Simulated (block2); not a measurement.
# SF2 (sulfur difluoride) at DMRG/STO-6G

Aim: the vertical singlet–triplet gap of SF2 (sulfur difluoride) at DMRG/STO-6G, from 2 runs. Input form: a Python script.

The calculation is run with block2 0.5.4.

3 further runs of the same task are left out: 3 set aside as unsound or not needed.

## Step 1: The molecule

The species is SF2 (3 atoms), meant as a singlet with charge 0. As SMILES, `FSF`. The coordinates come from a GFN2-xTB relaxation.

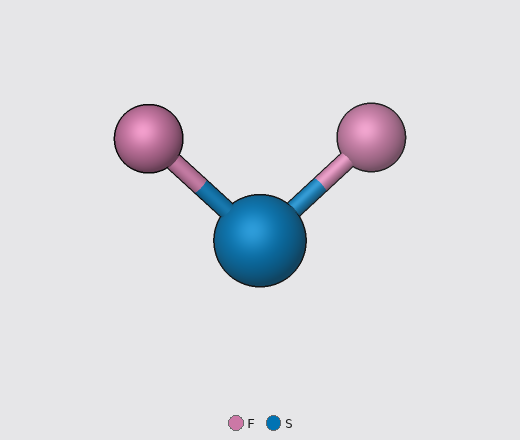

The structure, seen from a chosen angle (fluorine pink, sulfur blue).

## Step 2: The energy at DMRG/STO-6G

The input, run_dmrg.py:

```python
import numpy as np
from pyscf import cc, dft, gto, mcscf, mp, scf
from pyblock2._pyscf.ao2mo import integrals as itg
from pyblock2.driver.core import DMRGDriver, SymmetryTypes

mol = gto.M(atom="""
F      0.454740     1.131520     0.375070
S     -0.626960     0.131720    -0.328340
F      0.172220    -1.263230    -0.046730
""", basis="sto-6g", spin=0, verbose=4)
print("basis functions = %d" % (mol.nao))
mf = scf.RHF(mol)
mf.conv_tol = 1e-10
mf.max_cycle = 200
mf.kernel()
if not mf.converged:
    mf = mf.newton().run(mf.mo_coeff, mf.mo_occ)
print("E(SCF) = %.10f" % (mf.e_tot))
# MP2, CCSD and CCSD(T) with the same frozen core
ref = mf
pt = mp.MP2(ref, frozen=7).run()
mycc = cc.CCSD(ref, frozen=7)
mycc.max_cycle = 150
mycc.kernel()
print(f"E(MP2) = {pt.e_tot:.10f}")
if mycc.converged:
    print(f"E(CCSD) = {mycc.e_tot:.10f}")
    print(f"CCSD(T) total energy = {mycc.e_tot + mycc.ccsd_t():.10f}")
    print("T1 = %.4f" % (mycc.get_t1_diagnostic()))
# a few density functionals on the same geometry and basis
ks = dft.RKS(mol, xc="revpbe").set(conv_tol=1e-9, verbose=3).run()
if ks.converged:
    print(f"E(revPBE) = {ks.e_tot:.8f}")
ks = dft.RKS(mol, xc="lda,vwn5").set(conv_tol=1e-9, verbose=3).run()
if ks.converged:
    print(f"E(SVWN5) = {ks.e_tot:.8f}")
ks = dft.RKS(mol, xc="tpss").set(conv_tol=1e-9, verbose=3).run()
if ks.converged:
    print(f"E(TPSS) = {ks.e_tot:.8f}")
ks = dft.RKS(mol, xc="blyp").set(conv_tol=1e-9, verbose=3).run()
if ks.converged:
    print("E(BLYP) = %.8f" % (ks.e_tot))
ks = dft.RKS(mol, xc="m062x").set(conv_tol=1e-9, verbose=3).run()
if ks.converged:
    print("E(M06-2X) = %.8f" % (ks.e_tot))
# rotate to MP2 natural orbitals
occ_no, mo = mcscf.addons.make_natural_orbitals(mp.MP2(mf, frozen=7).run())
mf.mo_coeff = mo
ncas, n_elec, spin, ecore, h1e, g2e, orb_sym = itg.get_rhf_integrals(mf, ncore=7, ncas=12, pg_symm=False, g2e_symm=1)
drv = DMRGDriver(scratch="./tmp", symm_type=SymmetryTypes.SU2, stack_mem=1500 << 20, n_threads=1)
# orbital ordering
idx = drv.orbital_reordering(h1e, g2e, method="fiedler")
print("orbital order:", idx.tolist())
h1e = h1e[np.ix_(idx, idx)]
g2e = g2e[np.ix_(idx, idx, idx, idx)]
orb_sym = np.array(orb_sym)[idx]
drv.initialize_system(n_sites=ncas, n_elec=n_elec, spin=spin, orb_sym=orb_sym)
mpo = drv.get_qc_mpo(h1e=h1e, g2e=g2e, ecore=ecore, iprint=1)
occs = np.array([1.8] * 10 + [0.2] * 2)[idx]
mps = drv.get_random_mps(tag="GS", bond_dim=25, nroots=1, occs=occs)
bond_dims = [25] * 3 + [50] * 2 + [100] * 3
noises = [0.0001] * 3 + [0.0001] * 2 + [1e-05] * 3 + [0]
thrds = [1e-08] * 8
e = drv.dmrg(mpo, mps, n_sweeps=14, tol=1e-06, bond_dims=bond_dims, noises=noises, thrds=thrds, iprint=1)
ms, dws, es = drv.get_dmrg_results()
print("max discarded weight = %.3e" % (dws[-1]))
print(f"final energy = {e:.10f}")
dm1 = drv.get_1pdm(mps)
print("occupation numbers =", np.round(np.linalg.eigvalsh(dm1)[::-1], 5).tolist())
c_act = mf.mo_coeff[:, 7:19][:, idx]
dm_ao = c_act @ dm1 @ c_act.T + 2 * mf.mo_coeff[:, :7] @ mf.mo_coeff[:, :7].T
print("dipole / D =", np.round(scf.hf.dip_moment(mol, dm_ao, verbose=0), 4).tolist())
print("max block entropy = %.4f" % (max(drv.get_bipartite_entanglement(mps))))
csf, coef = drv.get_csf_coefficients(mps, cutoff=0.08, iprint=1)
print("c0^2 = %.4f" % (np.max(np.abs(coef)) ** 2))
# exact diagonalisation in the same space
ci = mcscf.CASCI(mf, 12, (10, 10))
ci.fix_spin_(ss=0)
ci.fcisolver.conv_tol = 1e-10
ci.fcisolver.max_cycle = 200
ci.kernel()
print("exact diagonalisation = %.10f" % (ci.e_tot))
```

The run is started by

```sh
$ python run_dmrg.py
```

Output:

```text
[INPUT] verbose = 4
[INPUT] num. atoms = 3
[INPUT] num. electrons = 34
[INPUT] charge = 0
[INPUT] spin (= nelec alpha-beta = 2S) = 0
[INPUT] symmetry False subgroup None
[INPUT] Mole.unit = angstrom
[INPUT] Symbol           X                Y                Z      unit          X                Y                Z       unit  Magmom
[INPUT]  1 F      0.454740000000   1.131520000000   0.375070000000 AA    0.859334057885   2.138262904468   0.708779577541 Bohr   0.0
[INPUT]  2 S     -0.626960000000   0.131720000000  -0.328340000000 AA   -1.184782691057   0.248914725128  -0.620472675740 Bohr   0.0
[INPUT]  3 F      0.172220000000  -1.263230000000  -0.046730000000 AA    0.325448633173  -2.387158732334  -0.088306901801 Bohr   0.0

[... 48 lines left out ...]
converged SCF energy = -594.016137552857
[... 36 lines left out ...]
CCSD converged
[... 15 lines left out ...]
converged SCF energy = -595.229790146023
[... 21 lines left out ...]
converged SCF energy = -595.415593174815
[... 21 lines left out ...]
converged SCF energy = -595.276614748202
[... 11 lines left out ...]
integral symmetrize error =  0.0
integral cutoff error =  0.0
[... 48 lines left out ...]
final energy = -594.1010772430
[... 6 lines left out ...]
Sum of weights of included CSF =    0.961504809887633
[... 1 line left out ...]
CSF          0 202022222222  =   -0.963077972552030
CSF          1 ++--22222222  =    0.135811646649719
CSF          2 022022222222  =    0.088352215243704
CSF          3 200222222222  =    0.087947207849517
c0^2 = 0.9275

******** <class 'pyscf.mcscf.casci.CASCI'> ********
CAS (10e+10e, 12o), ncore = 7, nvir = 0
natorb = False
canonicalization = True
sorting_mo_energy = False
max_memory 1800 MB (current use 345 MB)
******** <class 'pyscf.fci.addons.SpinPenaltyFCISolver'> ********
max. cycles = 200
conv_tol = 1e-10
davidson only = True
linear dependence = 1e-12
level shift = 0.001
max iter space = 12
max_memory 1800 MB
nroots = 1
pspace_size = 400
spin = None
Density matrix diagonal elements [1.99963462 1.99943508 1.99953467 1.99943758 1.99643541 1.99639039
 1.99207396 1.99253875 1.94040366 1.94035981 0.07277579 0.07098028]
CASCI converged
CASCI E = -594.101077245491  E(CI) = -94.6451670866419  S^2 = 0.0000000
exact diagonalisation = -594.1010772455
```

It took 26 s on 1 thread of Intel Xeon at 2.50GHz (Skylake/Cascade Lake), shared host; peak memory 0.32 GiB.

## Step 3: The triplet: the energy at DMRG/STO-6G

The input, dmrg.py:

```python
import numpy as np
from pyscf import cc, dft, gto, mcscf, mp, scf
from pyblock2._pyscf.ao2mo import integrals as itg
from pyblock2.driver.core import DMRGDriver, SymmetryTypes

mol = gto.M(atom="""
F      0.454740     1.131520     0.375070
S     -0.626960     0.131720    -0.328340
F      0.172220    -1.263230    -0.046730
""", basis="sto-6g", spin=2, verbose=4)
print("nao                     : %d" % (mol.nao))
mf = scf.ROHF(mol)
mf.conv_tol = 1e-10
mf.max_cycle = 200
mf.kernel()
if not mf.converged:
    mf = mf.newton().run(mf.mo_coeff, mf.mo_occ)
print("E(HF)                   : %.10f" % (mf.e_tot))
ref = scf.UHF(mol).run(mf.make_rdm1(), conv_tol=1e-10)
pt = mp.MP2(ref, frozen=7).run()
mycc = cc.CCSD(ref, frozen=7)
mycc.max_cycle = 150
mycc.kernel()
print(f"MP2 total energy        : {pt.e_tot:.10f}")
if mycc.converged:
    print("CCSD total energy       : %.10f" % (mycc.e_tot))
    print(f"E(CCSD(T))              : {mycc.e_tot + mycc.ccsd_t():.10f}")
ks = dft.UKS(mol, xc="revpbe").set(conv_tol=1e-9, verbose=3).run(mf.make_rdm1())
if ks.converged:
    print("E(revPBE)               : %.8f" % (ks.e_tot))
ks = dft.UKS(mol, xc="lda,vwn5").set(conv_tol=1e-9, verbose=3).run(mf.make_rdm1())
if ks.converged:
    print("E(SVWN5)                : %.8f" % (ks.e_tot))
ks = dft.UKS(mol, xc="tpss").set(conv_tol=1e-9, verbose=3).run(mf.make_rdm1())
if ks.converged:
    print(f"E(TPSS)                 : {ks.e_tot:.8f}")
ks = dft.UKS(mol, xc="blyp").set(conv_tol=1e-9, verbose=3).run(mf.make_rdm1())
if ks.converged:
    print("E(BLYP)                 : %.8f" % (ks.e_tot))
ks = dft.UKS(mol, xc="m062x").set(conv_tol=1e-9, verbose=3).run(mf.make_rdm1())
if ks.converged:
    print("E(M06-2X)               : %.8f" % (ks.e_tot))
occ_no, mo = mcscf.addons.make_natural_orbitals(cc.CCSD(mf.to_uhf(), frozen=7).run())
mf.mo_coeff = mo
ncas, n_elec, spin, ecore, h1e, g2e, orb_sym = itg.get_rhf_integrals(mf, ncore=7, ncas=12, pg_symm=False, g2e_symm=1)
drv = DMRGDriver(scratch="./tmp", symm_type=SymmetryTypes.SU2, stack_mem=1500 << 20, n_threads=1)
idx = drv.orbital_reordering(h1e, g2e, method="fiedler")
print("orbital order:", idx.tolist())
h1e = h1e[np.ix_(idx, idx)]
g2e = g2e[np.ix_(idx, idx, idx, idx)]
orb_sym = np.array(orb_sym)[idx]
drv.initialize_system(n_sites=ncas, n_elec=n_elec, spin=spin, orb_sym=orb_sym)
mpo = drv.get_qc_mpo(h1e=h1e, g2e=g2e, ecore=ecore, iprint=0)
occs = np.array([1.8] * 9 + [1.0] * 2 + [0.2] * 1)[idx]
mps = drv.get_random_mps(tag="GS", bond_dim=12, nroots=1, occs=occs)
bond_dims = [12] * 3 + [25] * 4 + [50] * 4 + [100] * 4
noises = [0.001] * 3 + [0.0001] * 4 + [0.0001] * 4 + [1e-05] * 4 + [0]
thrds = [1e-08] * 15
e = drv.dmrg(mpo, mps, n_sweeps=21, tol=1e-06, bond_dims=bond_dims, noises=noises, thrds=thrds, iprint=2)
ms, dws, es = drv.get_dmrg_results()
print("DW                      : %.3e" % (dws[-1]))
print(f"total energy            : {e:.10f}")
ci = mcscf.CASCI(mf, 12, (11, 9))
ci.fix_spin_(ss=2)
ci.fcisolver.conv_tol = 1e-10
ci.fcisolver.max_cycle = 200
ci.kernel()
print(f"exact diagonalisation   : {ci.e_tot:.10f}")
```

The run is started by

```sh
$ python dmrg.py
```

Output:

```text
[INPUT] verbose = 4
[INPUT] num. atoms = 3
[INPUT] num. electrons = 34
[INPUT] charge = 0
[INPUT] spin (= nelec alpha-beta = 2S) = 2
[INPUT] symmetry False subgroup None
[INPUT] Mole.unit = angstrom
[INPUT] Symbol           X                Y                Z      unit          X                Y                Z       unit  Magmom
[INPUT]  1 F      0.454740000000   1.131520000000   0.375070000000 AA    0.859334057885   2.138262904468   0.708779577541 Bohr   0.0
[INPUT]  2 S     -0.626960000000   0.131720000000  -0.328340000000 AA   -1.184782691057   0.248914725128  -0.620472675740 Bohr   0.0
[INPUT]  3 F      0.172220000000  -1.263230000000  -0.046730000000 AA    0.325448633173  -2.387158732334  -0.088306901801 Bohr   0.0

[... 217 lines left out ...]
converged SCF energy = -595.094480534927  <S^2> = 2.0016979  2S+1 = 3.0011317
[... 189 lines left out ...]
 --> Site =    3-   4 .. Mmps =   12 Ndav =  15 E =   -593.9044520807 Error = 1.65e-04 FLOPS = 3.15e+08 Tdav = 0.01 T = 0.04
[... 78 lines left out ...]
 --> Site =    2-   3 .. Mmps =   25 Ndav =   3 E =   -593.9263069033 Error = 1.12e-06 FLOPS = 3.68e+08 Tdav = 0.00 T = 0.03
[... 78 lines left out ...]
 --> Site =    1-   2 .. Mmps =   12 Ndav =   1 E =   -593.9277620042 Error = 0.00e+00 FLOPS = 3.88e+08 Tdav = 0.00 T = 0.03
[... 78 lines left out ...]
 --> Site =    0-   1 .. Mmps =    4 Ndav =   1 E =   -593.9277877701 Error = 0.00e+00 FLOPS = 4.02e+08 Tdav = 0.00 T = 0.01
[... 64 lines left out ...]
 <-- Site =    5-   6 .. Mmps =   51 Ndav =   1 E =   -593.9277877701 Error = 7.34e-21 FLOPS = 2.10e+09 Tdav = 0.01 T = 0.35
 <-- Site =    4-   5 .. Mmps =   52 Ndav =   1 E =   -593.9277877701 Error = 1.17e-20 FLOPS = 1.44e+09 Tdav = 0.01 T = 0.13
 <-- Site =    3-   4 .. Mmps =   44 Ndav =   1 E =   -593.9277877701 Error = 3.51e-20 FLOPS = 1.79e+09 Tdav = 0.00 T = 0.07
 <-- Site =    2-   3 .. Mmps =   39 Ndav =   1 E =   -593.9277877701 Error = 4.46e-20 FLOPS = 1.09e+09 Tdav = 0.00 T = 0.03
 <-- Site =    1-   2 .. Mmps =   29 Ndav =   1 E =   -593.9277877701 Error = 2.69e-20 FLOPS = 3.27e+08 Tdav = 0.00 T = 0.03
 <-- Site =    0-   1 .. Mmps =   13 Ndav =   1 E =   -593.9277877701 Error = 1.95e-22 FLOPS = 8.18e+07 Tdav = 0.00 T = 0.01
[... 8 lines left out ...]
DW                      : 4.460e-20
total energy            : -593.9277877701

******** <class 'pyscf.mcscf.casci.CASCI'> ********
CAS (11e+9e, 12o), ncore = 7, nvir = 0
natorb = False
canonicalization = True
sorting_mo_energy = False
max_memory 1800 MB (current use 338 MB)
******** <class 'pyscf.fci.addons.SpinPenaltyFCISolver'> ********
max. cycles = 200
conv_tol = 1e-10
davidson only = True
linear dependence = 1e-12
level shift = 0.001
max iter space = 12
max_memory 1800 MB
nroots = 1
pspace_size = 400
spin = None
Density matrix diagonal elements [1.99971721 1.99959271 1.99797963 1.99463909 1.99219715 1.97607794
 1.93969439 1.94440608 1.94666955 1.08329976 0.97940439 0.1463221 ]
CASCI converged
CASCI E = -593.927787779886  E(CI) = -94.4727520313843  S^2 = 2.0000000
exact diagonalisation   : -593.9277877799
```

Wall time 45 s (1 thread of Intel Xeon at 2.50GHz (Skylake/Cascade Lake), shared host); peak memory 0.32 GiB.

## Step 4: Outcome

Level: DMRG/STO-6G, 7 core orbitals frozen.

| quantity | value |
| --- | --- |
| run 1, DMRG/STO-6G: total energy | -594.10108 Eh |
| run 1, DMRG/STO-6G: dipole moment (of the density that the program reports) | 0.55 D |
| run 1, DMRG/STO-6G: T1 diagnostic of the CCSD step | 0.010 |
| triplet: total energy | -593.92779 Eh |
| vertical energy of the triplet above the singlet | 4.715 eV |

At this shape the triplet lies 4.72 eV (109 kcal/mol) above the singlet. In a minimal basis such a difference can be off by several eV, whatever the method.
